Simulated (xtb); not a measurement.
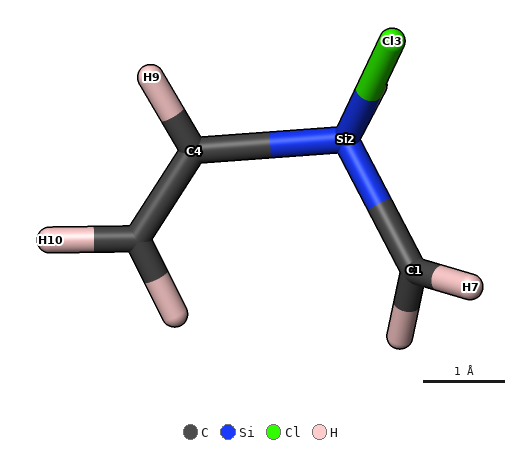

The input geometry (stick view, seen at a tilt; atoms are numbered from 1 in the order of the input). Bond lengths as drawn: Cl–Si 2.03 Å, C–C 1.32 Å, C–H 1.07 to 1.08 Å, C–Si 1.84 to 1.89 Å and H–Si 1.47 Å.

Run report: C₃H₆ClSi, energy and gradient calculation

- system: C₃H₆ClSi, multiplicity 2
- method: GFN0-xTB (xtb 6.7.1 later snapshot)

The geometry was optimised with GFN2-xTB.

**Log**
```
* xtb version 6.7.1
   ID    Z sym.   atoms
    1    6 C      1, 4, 5
    2   14 Si     2
    3   17 Cl     3
    4    1 H      6-11

           -------------------------------------------------
          |                Calculation Setup                |
           -------------------------------------------------

          program call               : xtb start.xyz -u 1 --grad --gfn 0 --parallel 1
          coordinate file            : start.xyz
          omp threads                :                     1

           -------------------------------------------------
          |                 G F N 0 - x T B                 |
           -------------------------------------------------

      * Hamiltonian:
        H0-scaling (s, p, d)           2.000000    2.486800    2.270000
        zeta-weighting                 1.000000
      * Dispersion:
        s8                             2.850000
        a1                             0.800000
        a2                             4.600000
        s9                             0.000000
      * Repulsion:
        kExp                           1.500000
        rExp                           1.000000
      * Coulomb:
        alpha                          0.000000
        third order                    atomic
        anisotropic                    false
      * Polar bond correction:
        rad-shift                      0.053700
        strength                      -0.012900
        en-exp                         3.484700
        en-scale                       0.509700

          ...................................................
          :                      SETUP                      :
          :.................................................:
          :  # basis functions                  44          :
          :  # atomic orbitals                  42          :
          :  # shells                           24          :
          :  # electrons                        29          :
          :  electronic temp.          300.0000000     K    :
          :  accuracy                    1.0000000          :
          :  -> integral cutoff          0.2500000E+02      :
          :  -> integral neglect         0.1000000E-07      :
          ...................................................
  Checking positiv definite overlap ...  done.

         #    Occupation            Energy/Eh            Energy/eV
      -------------------------------------------------------------
         1        2.0000           -0.9717403             -26.4424
       ...           ...                  ...                  ...
         9        2.0000           -0.4714931             -12.8300
        10        2.0000           -0.4614383             -12.5564
        11        2.0000           -0.4579498             -12.4614
        12        2.0000           -0.4511989             -12.2777
        13        2.0000           -0.4479464             -12.1892
        14        2.0000           -0.4352762             -11.8445
        15        1.0000           -0.3859366             -10.5019 (HOMO)
        16                         -0.2770610              -7.5392 (LUMO)
        17                         -0.2198021              -5.9811
        18                         -0.1866098              -5.0779
        19                         -0.1764196              -4.8006
        20                         -0.1387809              -3.7764
       ...                                ...                  ...
        42                          0.8248028              22.4440
      -------------------------------------------------------------
                  HL-Gap            0.1088756 Eh            2.9627 eV
             Fermi-level            0.0000000 Eh            0.0000 eV

 EHT (total)                   0 d,  0 h,  0 min,  0.003 sec
 EHT setup                      ...        0 min,  0.000 sec (  1.879%)
 Coordination number            ...        0 min,  0.000 sec (  0.757%)
 EEQ model density              ...        0 min,  0.000 sec (  1.233%)
 D4 Dispersion                  ...        0 min,  0.000 sec (  4.113%)
 Integral evaluation            ...        0 min,  0.001 sec ( 25.981%)
 Cholesky factorization         ...        0 min,  0.000 sec (  1.758%)
 Zeroth order Hamiltonian       ...        0 min,  0.000 sec ( 14.906%)
 Gradient calculation           ...        0 min,  0.001 sec ( 44.856%)

         :::::::::::::::::::::::::::::::::::::::::::::::::::::
         ::                     SUMMARY                     ::
         :::::::::::::::::::::::::::::::::::::::::::::::::::::
         :: total energy             -15.698955429321 Eh    ::
         :: gradient norm              0.023383291826 Eh/a0 ::
         :: HOMO-LUMO gap              2.962655981133 eV    ::
         ::.................................................::
         :: H0 energy                -15.811562530716 Eh    ::
         :: repulsion energy           0.204426439408 Eh    ::
         :: electrostat energy        -0.088570496253 Eh    ::
         :: -> Gsolv                   0.000000000000 Eh    ::
         ::    -> Gsasa                0.000000000000 Eh    ::
         ::    -> Gshift               0.000000000000 Eh    ::
         :: dispersion energy         -0.003248841759 Eh    ::
         :: short-range corr.          0.000000000000 Eh    ::
         :: add. restraining           0.000000000000 Eh    ::
         :: total charge              -0.000000000000 e     ::
         :::::::::::::::::::::::::::::::::::::::::::::::::::::

           -------------------------------------------------
          |                Property Printout                |
           -------------------------------------------------

    * Orbital Energies and Occupations

         #    Occupation            Energy/Eh            Energy/eV
      -------------------------------------------------------------
         1        2.0000           -0.9717403             -26.4424
       ...           ...                  ...                  ...
         3        2.0000           -0.6219250             -16.9234
         4        2.0000           -0.5985237             -16.2867
         5        2.0000           -0.5723926             -15.5756
         6        2.0000           -0.5434706             -14.7886
         7        2.0000           -0.5304667             -14.4347
         8        2.0000           -0.5106799             -13.8963
         9        2.0000           -0.4714931             -12.8300
        10        2.0000           -0.4614383             -12.5564
        11        2.0000           -0.4579498             -12.4614
        12        2.0000           -0.4511989             -12.2777
        13        2.0000           -0.4479464             -12.1892
        14        2.0000           -0.4352762             -11.8445
        15        1.0000           -0.3859366             -10.5019 (HOMO)
        16                         -0.2770610              -7.5392 (LUMO)
        17                         -0.2198021              -5.9811
        18                         -0.1866098              -5.0779
        19                         -0.1764196              -4.8006
        20                         -0.1387809              -3.7764
        21                         -0.1376876              -3.7467
        22                         -0.1169348              -3.1820
        23                         -0.1065851              -2.9003
        24                         -0.0919898              -2.5032
        25                         -0.0788718              -2.1462
        26                         -0.0639646              -1.7406
       ...                                ...                  ...
        42                          0.8248028              22.4440
      -------------------------------------------------------------
                  HL-Gap            0.1088756 Eh            2.9627 eV
             Fermi-level            0.0000000 Eh            0.0000 eV

     #   Z          covCN         q      C6AA      α(0)
     1   6          2.734    -0.627    51.808    11.747
     2  14          3.491     0.618   136.443    21.837
     3  17          0.804    -0.299   106.544    15.778
     4   6          2.781    -0.297    38.222    10.094
     5   6          2.846    -0.251    36.688     9.895
     6   1          0.926     0.221     0.998     1.562
     7   1          0.926     0.241     0.914     1.495
     8   1          0.917    -0.066     4.521     3.326
     9   1          0.925     0.165     1.293     1.778
    10   1          0.926     0.147     1.410     1.857
    11   1          0.926     0.147     1.410     1.857

 Mol. C6AA /au·bohr⁶  :       2389.763003
 Mol. C8AA /au·bohr⁸  :      87202.087741
 Mol. α(0) /au        :         81.224915

Wiberg/Mayer (AO) data.
largest (>0.10) Wiberg bond orders for each atom

 ---------------------------------------------------------------------------
     #   Z sym  total        # sym  WBO       # sym  WBO       # sym  WBO
 ---------------------------------------------------------------------------
     1   6      3.160 --     2      1.139     6      0.972     7      0.968
     2  14      4.149 --     1      1.139     3      1.063     4      0.916
                             8      0.877
     3  17      1.127 --     2      1.063
     4   6      3.905 --     5      1.971     9      0.958     2      0.916
     5   6      3.990 --     4      1.971    11      0.974    10      0.972
     6   1      0.991 --     1      0.972
     7   1      0.992 --     1      0.968
     8   1      0.930 --     2      0.877
     9   1      0.993 --     4      0.958
    10   1      0.989 --     5      0.972
    11   1      0.990 --     5      0.974
 ---------------------------------------------------------------------------

Topologies differ in total number of bonds
Writing topology from bond orders to xtbtopo.mol

 dipole moment from electron density (au)
     X       Y       Z
  -0.6826  -0.1980  -0.3930  total (Debye):    2.064

           -------------------------------------------------
          | TOTAL ENERGY              -15.698955429321 Eh   |
          | GRADIENT NORM               0.023383291826 Eh/α |
          | HOMO-LUMO GAP               2.962655981133 eV   |
           -------------------------------------------------

------------------------------------------------------------------------
------------------------------------------------------------------------
 total:
 *  cpu-time:     0 d,  0 h,  0 min,  0.012 sec
 * ratio c/w:     1.000 speedup
 SCF:
 *  cpu-time:     0 d,  0 h,  0 min,  0.003 sec
 * ratio c/w:     1.000 speedup
```

**Standard error**
```
normal termination of xtb
```

The run was set up as follows.

**Input (start.xyz)**
```
11

C     -0.894540    -1.097770     1.222480
Si     0.733430    -0.442000     0.666580
Cl     1.611840     0.533320     2.220460
C      0.579730     0.802230    -0.754190
C     -0.442820     0.897760    -1.587230
H     -1.555160    -1.627060     0.561270
H     -1.260640    -0.976270     2.226940
H      1.653390    -1.507580     0.245720
H      1.413900     1.483000    -0.884290
H     -0.469140     1.621870    -2.387660
H     -1.304690     0.255610    -1.509570
```

Launch command:
```bash
xtb start.xyz -u 1 --grad --gfn 0 --parallel 1 | tee start.out
```

**Summary**

| quantity | value |
| --- | --- |
| outcome | converged |
| electrons treated | 29 |
| total energy | −15.698955 hartree |
| dispersion energy | −0.003249 hartree |
| basis functions | 44 |
| largest force | 0.671 eV/Å |
| dipole moment | 2.06 D |
| hardware | 1 thread of Arm Neoverse V1, 24 GiB of memory available, shared host |
| peak memory | 0.072 GiB |
